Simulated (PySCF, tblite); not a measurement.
# C3H8O: protonation

What do calculations give for the protonation of C3H8O (`CCOC`)?

Programs: tblite 0.8.0 and PySCF 2.14.0, with routines of our own; each step states its level. All values are computed. Atoms count from 0.

## (1) The starting structure

12 atoms, charge 0, multiplicity 1; geometry from: start built from the parent or by distance geometry.

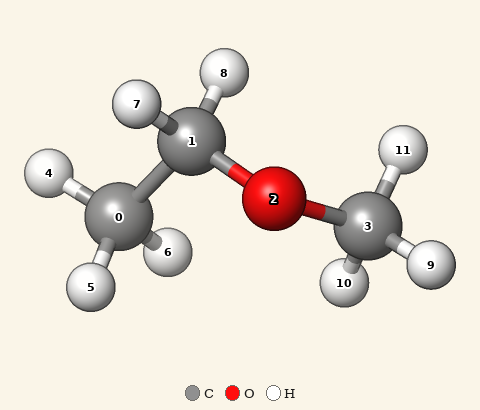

The starting geometry (carbon grey, oxygen red, hydrogen white).

## (2) Geometry optimisation with GFN2-xTB

Job settings and geometry (Å):

```
{"job": {"kind": "relax", "xc": "GFN2-xTB", "basis": "xTB"}, "charge": 0, "multiplicity": 1}
C      1.356200     0.561700     0.101400
C      0.502500    -0.691400     0.203900
O     -0.822900    -0.422700     0.575800
C     -1.622400     0.044800    -0.549500
H      2.393700     0.322100    -0.026600
H      1.225900     1.180800     0.998000
H      1.011900     1.184200    -0.750600
H      0.935800    -1.305200     1.039900
H      0.569300    -1.302400    -0.693100
H     -2.660500     0.153900    -0.182500
H     -1.268500     0.990600    -0.905200
H     -1.618500    -0.717800    -1.333800
```

Run with:

```
OMP_NUM_THREADS=1 python redox_run.py task.json out
```

The driver reads the jobs from task.json and runs them one after another.

The log of the run:

```text
step      E/eV     max force
  0    -395.93990    1.732
  1    -396.02386    0.324
  2    -396.02964    0.245
  3    -396.03693    0.261
  4    -396.04130    0.208
  5    -396.04380    0.096
  6    -396.04469    0.073
  7    -396.04525    0.084
  8    -396.04559    0.062
  9    -396.04581    0.039
 10    -396.04598    0.036
 11    -396.04614    0.053
 12    -396.04631    0.050
 13    -396.04647    0.035
 14    -396.04658    0.031
 15    -396.04667    0.031
 16    -396.04675    0.030
 17    -396.04682    0.022
 18    -396.04687    0.017
 19    -396.04691    0.020
 20    -396.04695    0.019
 21    -396.04700    0.022
 22    -396.04708    0.025
 23    -396.04717    0.031
 24    -396.04726    0.035
 25    -396.04734    0.030
 26    -396.04741    0.024
 27    -396.04748    0.021
 28    -396.04755    0.025
 29    -396.04764    0.029
 30    -396.04776    0.039
 31    -396.04791    0.040
 32    -396.04810    0.039
 33    -396.04828    0.035
 34    -396.04843    0.032
 35    -396.04855    0.028
 36    -396.04866    0.025
 37    -396.04876    0.025
 38    -396.04883    0.019
 39    -396.04888    0.023
 40    -396.04893    0.021
 41    -396.04897    0.018
 42    -396.04901    0.018
 43    -396.04905    0.023
 44    -396.04910    0.029
 45    -396.04917    0.027
 46    -396.04921    0.018
 47    -396.04924    0.015
 48    -396.04927    0.016
 49    -396.04931    0.019
 50    -396.04938    0.028
 51    -396.04947    0.029
 52    -396.04955    0.021
 53    -396.04960    0.031
 54    -396.04966    0.025
 55    -396.04971    0.015
 56    -396.04974    0.009
```

Step by step: (not every step is listed)

| step | energy from step 0 (eV) | largest force (eV/Å) |
| --- | --- | --- |
| 0 | 0.0000 | 1.7316 |
| 1 | -0.0840 | 0.3242 |
| 2 | -0.0897 | 0.2452 |
| 3 | -0.0970 | 0.2606 |
| 4 | -0.1014 | 0.2080 |
| 5 | -0.1039 | 0.0958 |
| 6 | -0.1048 | 0.0734 |
| 7 | -0.1053 | 0.0842 |
| 8 | -0.1057 | 0.0621 |
| 12 | -0.1064 | 0.0504 |
| 16 | -0.1068 | 0.0299 |
| 20 | -0.1070 | 0.0194 |
| 24 | -0.1074 | 0.0346 |
| 28 | -0.1076 | 0.0248 |
| 32 | -0.1082 | 0.0391 |
| 36 | -0.1088 | 0.0245 |
| 40 | -0.1090 | 0.0212 |
| 44 | -0.1092 | 0.0294 |
| 48 | -0.1094 | 0.0163 |
| 51 | -0.1096 | 0.0290 |
| 52 | -0.1096 | 0.0214 |
| 53 | -0.1097 | 0.0312 |
| 54 | -0.1098 | 0.0245 |
| 55 | -0.1098 | 0.0147 |
| 56 | -0.1098 | 0.0093 |

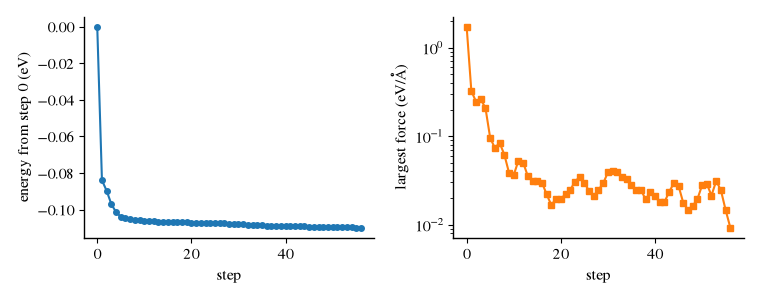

Energy and largest force along the relaxation.

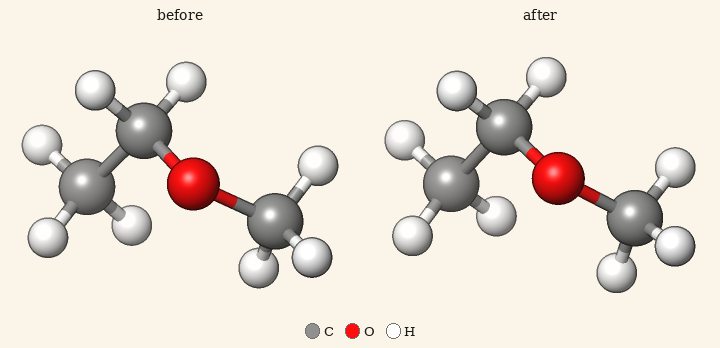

Before and after, at one scale.

Close pairs (by a distance rule), those that changed most:

| bond | before (Å) | after (Å) | change (Å) |
| --- | --- | --- | --- |
| O2–C3 | 1.457 | 1.405 | -0.053 |
| C1–H7 | 1.124 | 1.093 | -0.031 |
| C3–H10 | 1.071 | 1.096 | +0.025 |
| C0–H6 | 1.110 | 1.087 | -0.022 |
| C3–H9 | 1.106 | 1.088 | -0.018 |
| C0–H4 | 1.072 | 1.087 | +0.014 |
| C1–H8 | 1.087 | 1.102 | +0.014 |
| C0–H5 | 1.097 | 1.087 | -0.010 |

The next job starts from the end point, and lists it.

## (3) Vibrational analysis with GFN2-xTB

Job settings and geometry (Å):

```
{"job": {"kind": "ir", "xc": "GFN2-xTB", "basis": "xTB"}, "charge": 0, "multiplicity": 1}
C      1.338149     0.565809     0.063810
C      0.504214    -0.701832     0.244177
O     -0.851801    -0.465001     0.548848
C     -1.610536     0.046808    -0.516775
H      2.386564     0.297341    -0.033997
H      1.218013     1.213257     0.928847
H      1.037196     1.111315    -0.827505
H      0.881983    -1.272169     1.096951
H      0.581144    -1.327235    -0.659339
H     -2.648063     0.033008    -0.187973
H     -1.329535     1.075691    -0.767127
H     -1.504931    -0.578364    -1.412417
```

The log of the run:

```text
mode    cm-1     km/mol
  1     103.3      2.97
  2     183.4      1.40
  3     245.4      2.46
  4     365.7      5.56
  5     467.2      5.94
  6     825.0      6.82
  7     887.4     13.25
  8    1021.2     21.45
  9    1075.0     15.57
 10    1102.6     12.89
 11    1131.4     22.81
 12    1140.4     72.83
 13    1199.9     11.95
 14    1284.2      5.24
 15    1342.5     17.82
 16    1397.9     10.56
 17    1406.8      0.93
 18    1464.1      0.25
 19    1472.8      4.76
 20    1485.4      2.23
 21    1496.3      4.98
 22    1499.9      0.94
 23    2852.8     73.18
 24    2899.3     62.16
 25    2926.3     44.10
 26    2966.5     31.11
 27    3025.2     21.05
 28    3038.1     41.52
 29    3046.0     17.73
 30    3046.6     34.52
ZPE 277.524  H(298)-E 294.631  G(298)-E 204.351 kJ/mol  S 302.80 J/(mol K)
```

Which atoms move in the most intense modes:

| cm⁻¹ | km/mol | atoms |
| --- | --- | --- |
| 1131 | 22.8 | H10 33 %, H11 17 %, C3 15 %, O2 13 % |
| 1140 | 72.8 | O2 33 %, C1 18 %, C3 14 % |
| 2853 | 73.2 | H8 93 % |
| 2899 | 62.2 | H11 76 %, H10 16 % |
| 2926 | 44.1 | H10 77 %, H11 18 % |
| 2966 | 31.1 | H7 92 % |
| 3038 | 41.5 | H6 87 % |
| 3047 | 34.5 | H4 64 %, H5 26 % |

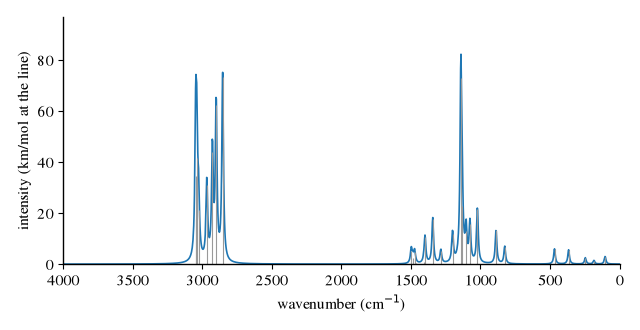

The infrared spectrum from these modes, unscaled. Lines are broadened to a width of 14 cm⁻¹ (Lorentzian).

## (4) Geometry optimisation at PBE0-D3(BJ)/def2-SVP

The job, as its differences from that of step 3:

```diff
@@ -1,2 +1,2 @@
-{"job": {"kind": "ir", "xc": "GFN2-xTB", "basis": "xTB"}, "charge": 0, "multiplicity": 1}
+{"job": {"xc": "PBE0", "basis": "def2-SVP", "d3": "d3bj", "grid": 1, "kind": "geom"}, "charge": 0, "multiplicity": 1}
 C      1.338149     0.565809     0.063810
```

The log of the run:

```text
step   0  E = -193.97122929  max force = 0.013525
step   1  E = -193.97227856  max force = 0.002879
step   2  E = -193.97230148  max force = 0.000305
step   3  E = -193.97229045  max force = 0.000523
step   4  E = -193.97228237  max force = 0.000357
step   5  E = -193.97228721  max force = 0.000299
step   6  E = -193.97228406  max force = 0.000034
step   7  E = -193.97228569  max force = 0.000029
optimisation converged
```

Wall time 16 s (1 thread of Arm Neoverse V2, shared host).

Along the way:

| step | energy from step 0 (eV) | largest force component (eV/Å) |
| --- | --- | --- |
| 0 | 0.0000 | 0.6955 |
| 1 | -0.0286 | 0.1480 |
| 2 | -0.0292 | 0.0157 |
| 3 | -0.0289 | 0.0269 |
| 4 | -0.0287 | 0.0184 |
| 5 | -0.0288 | 0.0154 |
| 6 | -0.0287 | 0.0017 |
| 7 | -0.0287 | 0.0015 |

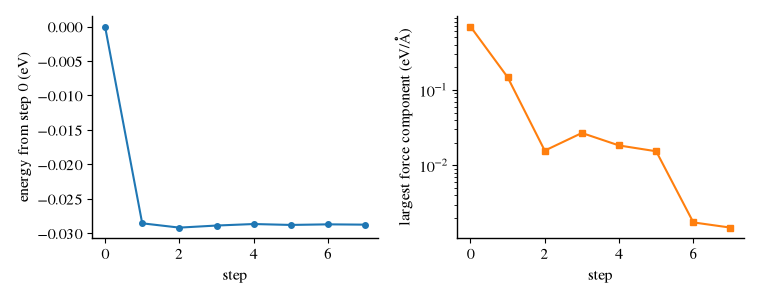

Energy and largest force along the relaxation.

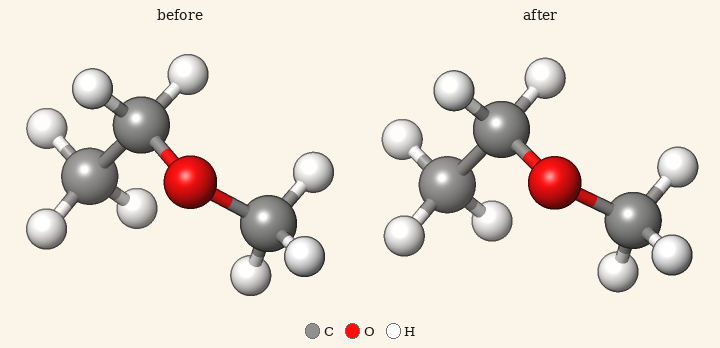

Before and after, at one scale.

Distances of close pairs at the start and the end, largest changes first:

| bond | before (Å) | after (Å) | change (Å) |
| --- | --- | --- | --- |
| C0–H4 | 1.087 | 1.101 | +0.014 |
| C0–H5 | 1.087 | 1.101 | +0.013 |
| C0–H6 | 1.087 | 1.101 | +0.013 |
| O2–C3 | 1.405 | 1.392 | -0.012 |
| C3–H11 | 1.097 | 1.109 | +0.012 |
| C3–H10 | 1.096 | 1.107 | +0.012 |
| C3–H9 | 1.088 | 1.099 | +0.011 |
| C0–C1 | 1.528 | 1.519 | -0.009 |

The end geometry stands in the next job.

| at the end point | value |
| --- | --- |
| point group (found at 0.08 Å tolerance) | C1 |
| rotational constants (GHz, main isotopes) | 16.224, 5.187, 4.527 |
| dipole moment (D) | 1.27 |

## (5) Harmonic vibrations (C3H8O): PBE0-D3(BJ)/def2-SVP

Job settings and geometry (Å):

```
{"job": {"xc": "PBE0", "basis": "def2-SVP", "d3": "d3bj", "grid": 2, "kind": "hessian"}, "charge": 0, "multiplicity": 1}
C      1.299651     0.617949     0.165967
C      0.510168    -0.676681     0.250065
O     -0.857811    -0.496301     0.492932
C     -1.587723    -0.028488    -0.596668
H      2.374980     0.404391     0.067778
H      1.148048     1.218011     1.076033
H      1.005257     1.230252    -0.700039
H      0.885676    -1.285155     1.088023
H      0.659872    -1.273979    -0.674262
H     -2.648882    -0.018821    -0.309539
H     -1.308101     0.999110    -0.899770
H     -1.473226    -0.684963    -1.483448
```

The log of the run:

```text
coarse grid: 9304 points
cycle   1  E = -193.8833346182  dE =  2.226e-01  |g| = 5.157e-01  |ddm| = 3.168e+00
cycle   2  E = -193.8381484720  dE =  4.519e-02  |g| = 7.166e-01  |ddm| = 1.269e+00
cycle   3  E = -193.9376971520  dE = -9.955e-02  |g| = 6.307e-02  |ddm| = 7.980e-01
cycle   4  E = -193.9383644186  dE = -6.673e-04  |g| = 2.591e-02  |ddm| = 6.324e-02
cycle   5  E = -193.9385273020  dE = -1.629e-04  |g| = 3.876e-03  |ddm| = 2.457e-02
cycle   6  E = -193.9385305484  dE = -3.246e-06  |g| = 5.172e-04  |ddm| = 3.666e-03
final grid: 87808 points
cycle   7  E = -193.9723351333  dE = -1.956e-05  |g| = 9.592e-03  |ddm| = 2.258e-02
cycle   8  E = -193.9723205182  dE =  1.462e-05  |g| = 1.306e-02  |ddm| = 1.626e-02
cycle   9  E = -193.9723544503  dE = -3.393e-05  |g| = 1.028e-03  |ddm| = 9.621e-03
cycle  10  E = -193.9723546941  dE = -2.438e-07  |g| = 1.000e-04  |ddm| = 1.210e-03
cycle  11  E = -193.9723546961  dE = -2.031e-09  |g| = 2.306e-05  |ddm| = 1.039e-04
cycle  12  E = -193.9723546962  dE = -1.091e-10  |g| = 8.582e-06  |ddm| = 2.819e-05
cycle  13  E = -193.9723546963  dE = -1.739e-11  |g| = 1.134e-06  |ddm| = 8.019e-06
converged SCF energy = -193.9723546963

mode    cm-1
  1     100.1
  2     201.7
  3     250.5
  4     380.3
  5     466.6
  6     801.6
  7     879.2
  8    1039.0
  9    1101.2
 10    1147.3
 11    1179.3
 12    1226.0
 13    1255.9
 14    1335.5
 15    1371.9
 16    1413.1
 17    1453.3
 18    1455.3
 19    1466.2
 20    1471.1
 21    1481.4
 22    1497.5
 23    2984.3
 24    2992.0
 25    3054.1
 26    3061.2
 27    3109.3
 28    3152.1
 29    3156.5
 30    3161.9
ZPE 284.984  H(298)-E 301.925  G(298)-E 212.015 kJ/mol  S 301.56 J/(mol K)
```

Wall time 97 s (1 thread of Arm Neoverse V2, shared host); peak memory 1.4 GiB.

Zero-point energy 284.98 kJ/mol (xTB gave 277.52).

## (6) Single point (C₃H₈O): wB97X-D3(BJ)/def2-TZVP

Geometry: PBE0-D3(BJ)/def2-SVP.

The job, as its differences from that of step 5:

```diff
@@ -1,2 +1,2 @@
-{"job": {"xc": "PBE0", "basis": "def2-SVP", "d3": "d3bj", "grid": 2, "kind": "hessian"}, "charge": 0, "multiplicity": 1}
+{"job": {"kind": "sp", "xc": "wB97X", "basis": "def2-TZVP", "d3": "d3bj", "grid": 2}, "charge": 0, "multiplicity": 1}
 C      1.299651     0.617949     0.165967
```

The log of the run:

```text
coarse grid: 9304 points
cycle   1  E = -194.4506233555  dE =  3.815e-01  |g| = 5.460e-01  |ddm| = 2.204e+00
cycle   2  E = -194.4514349144  dE = -8.116e-04  |g| = 5.846e-01  |ddm| = 6.193e-01
cycle   3  E = -194.5065778543  dE = -5.514e-02  |g| = 3.950e-02  |ddm| = 3.232e-01
cycle   4  E = -194.5068808158  dE = -3.030e-04  |g| = 1.409e-02  |ddm| = 3.395e-02
cycle   5  E = -194.5069271148  dE = -4.630e-05  |g| = 3.709e-03  |ddm| = 1.407e-02
cycle   6  E = -194.5069305304  dE = -3.416e-06  |g| = 4.168e-04  |ddm| = 3.336e-03
final grid: 87808 points
cycle   7  E = -194.4997730336  dE = -4.189e-05  |g| = 5.529e-03  |ddm| = 2.880e-02
cycle   8  E = -194.4997728346  dE =  1.990e-07  |g| = 5.732e-03  |ddm| = 5.435e-03
cycle   9  E = -194.4997779891  dE = -5.154e-06  |g| = 3.717e-04  |ddm| = 2.672e-03
cycle  10  E = -194.4997780133  dE = -2.416e-08  |g| = 1.680e-04  |ddm| = 4.149e-04
cycle  11  E = -194.4997780199  dE = -6.682e-09  |g| = 1.747e-05  |ddm| = 1.577e-04
converged SCF energy = -194.4997780199
```

It took 5.1 s on 1 thread of Arm Neoverse V2, shared host; peak memory 0.63 GiB.

(Part 1 of 3 ends here.)
